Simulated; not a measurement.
# 2H-WS2 bilayer, 2H (AA'): gap against applied field, fitted and tested on a withheld row

System: 2H-WS2 bilayer, 2H (AA'), 4 S and 2 W in the cell. Cell as run: a = 3.157, b = 3.157, c = 27.234 Å, angles 90.0, 90.0, 120.0°, 6 atoms. From the study “2H-WS2 bilayer (2H stacking) in a perpendicular field”.

Method: plane-wave DFT, PBE-D3(BJ), built-in PAW; response to a field along the normal, atoms held. The program's warnings: xc potential rough in thin density. Semilocal functionals give gaps that are too small, and excitons are not included. Spin-orbit coupling is left out, which matters for the bands of elements this heavy.

The smaller of the gaps on the path and on the k-mesh, counted as 0 under 0.03 eV.

Computed values, one withheld:

```csv
applied field (V/Å),gap (eV)
-0.4,1.2505
-0.3,1.2928
-0.2,?
-0.1,1.3453
-0.05,1.3505
0,1.3522
0.05,1.3505
0.1,1.3453
0.2,1.3250
0.3,1.2928
0.4,1.2505
```

**Question.** What gap should the row at applied field = -0.2 V/Å hold? Fit a suitable law to the other rows.

**Law.** A field shifts band edges to first order where they sit on different layers and to second order through mixing, so the gap is fitted as a parabola in the field. In symbols, E_g = c0 + c1 F + c2 F², with gap in eV.

**Fit.** Least squares on 10 rows gives c0 = 1.35155, c1 = -3.7532e-4 and c2 = -0.637137.

```csv
applied field (V/Å),computed,fit,computed − fit
-0.4,1.2505,1.24976,0.00074
-0.3,1.2928,1.29432,-0.00152
-0.1,1.3453,1.34522,0.00008
-0.05,1.3505,1.34998,0.00052
0,1.3522,1.35155,0.00065
0.05,1.3505,1.34994,0.00056
0.1,1.3453,1.34514,0.00016
0.2,1.3250,1.32599,-0.00099
0.3,1.2928,1.29410,-0.00130
0.4,1.2505,1.24946,0.00104
```

The linear term is -3.8e-4 eV per V/Å and the quadratic one -0.637 eV per (V/Å)².

**Prediction.** At applied field = -0.2 V/Å the law predicts 1.32614 eV. The computed value is 1.3250 eV, 0.00114 below the prediction (0.1 % of it). The row lies between fitted rows, so this is an interpolation. The miss is 1.3 times the rms residual of the fit, 0.00087.

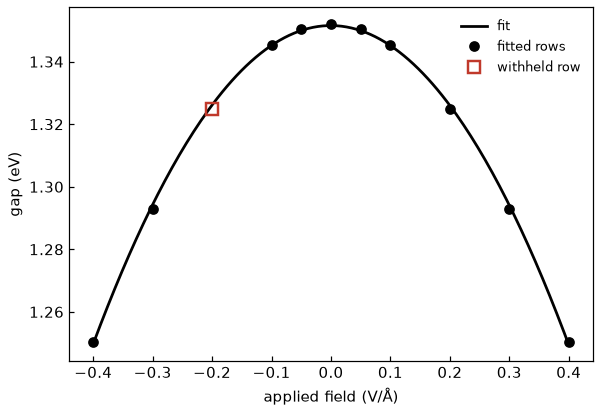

The rows, the fitted law and the withheld row.

Wall times in the study that this comes from, which may hold more runs than are used here (PBE-D3(BJ), WS2, 6 atoms, k-mesh 18×18×1, cutoff 420 eV), all on 2 threads of Intel Xeon at 2.50GHz (Skylake/Cascade Lake), shared host:

| run | runs | wall time |
| --- | --- | --- |
| SCF, bands and DOS | 1 | 49 s |
| SCF and bands | 10 | 48 to 56 s each |

[Logs are printed without paths, hosts, clocks, repeated set-up lines and the standing remarks that a program may print on its own settings, such as how far it seeks lower states.]

[Hosts, paths, dates, database ids (printed as entryN), source tags and the programs' standing remarks are cut or masked in the printed files.]

[Maps of the electrostatic potential energy from the program leave out the sawtooth potential of an applied field or a dipole correction, so their vacuum need not be flat; planar profiles and work functions include it.]
